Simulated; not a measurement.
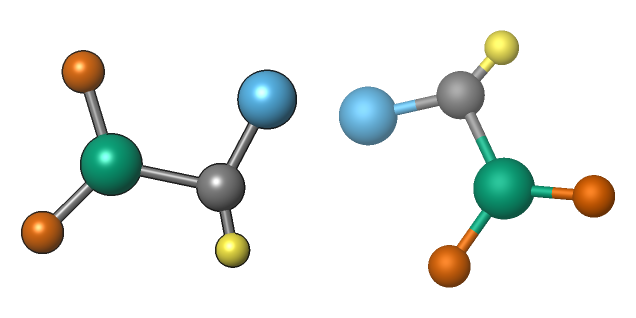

Two views of one molecule. Colours: carbon grey, silicon blue, aluminium teal, fluorine orange, hydrogen yellow.

**Count the atoms of each element.**

CHAlF₂Si, 6 atoms: 1 carbon, 1 hydrogen, 1 aluminium, 2 fluorine and 1 silicon.

**Give the symmetry (Schoenflies symbol).**

Cs.

The parts below concern this one geometry. Atoms keep their numbers from picture to picture. The computed structure is the end point of a PBE0-D4/def2-TZVP optimisation. No frequency run is at hand to confirm it as a minimum.

**Charges**

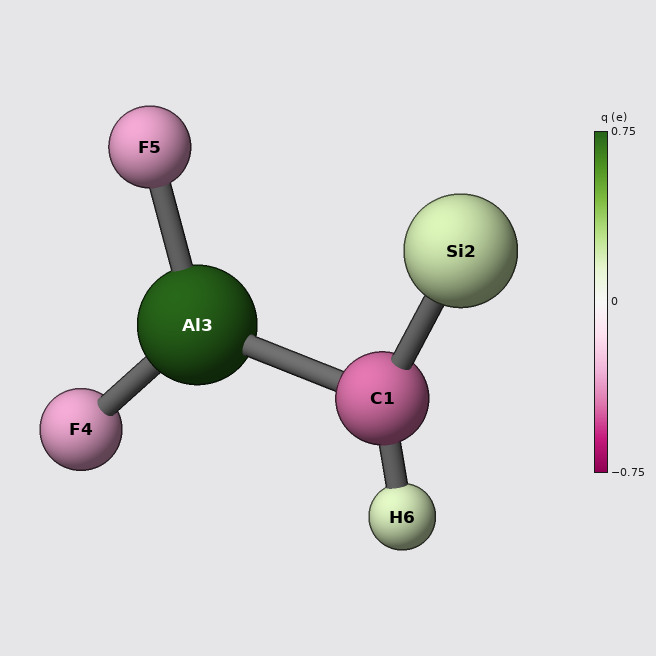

Atoms are coloured by their Mulliken charges. No frequency run is at hand to confirm it as a minimum. Method: RKS PBE0-D4/def2-TZVP.

**Which atom carries the highest charge (most positive or least negative)?**

Al3 (0.75 e).

**And the lowest?**

C1 (−0.45 e).

Give the Mulliken charges atom by atom.

| atom | value (e) |
| --- | --- |
| C1 | −0.45 |
| Si2 | 0.21 |
| Al3 | 0.75 |
| F4 | −0.34 |
| F5 | −0.34 |
| H6 | 0.18 |

**Dipole moment**

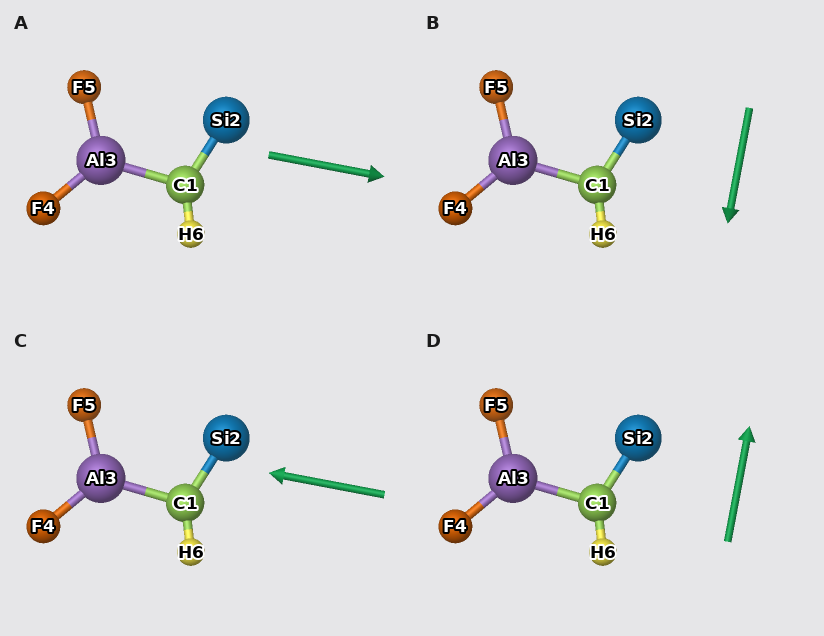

The same molecule four times, each with an arrow. No frequency run is at hand to confirm it as a minimum. Level of theory: RKS PBE0-D4/def2-TZVP.

**Which arrow points along the dipole moment, from the negative to the positive end?**

A. The dipole moment is 2.57 D; it points from the side of F4 to the side of Si2 (the outermost atoms at the two ends).

**Electronic properties**

No frequency run is at hand to confirm it as a minimum. Level of theory: RKS PBE0-D4/def2-TZVPP.

**Give the HOMO energy (Kohn–Sham orbital) at this level.**

−7.53 eV.

**Give the HOMO–LUMO gap at this level.**

4.93 eV.

Mulliken values depend strongly on the basis set and can even reverse the polarity of a bond.

Wall time of the runs with 6 atoms in the input: PBE0-D4/def2-TZVPP, 3.2 s; PBE0-D4/def2-TZVP, 56 s. They ran on 2 threads of Arm Neoverse V2. Launch command: `dft run in.yaml --threads 2 --pin off --events-out ev --progress --plain --max-ram 4352MiB`. The times give a sense of scale, and aren't a controlled comparison. The hosts were shared, so the times are rough. The program was a development build.
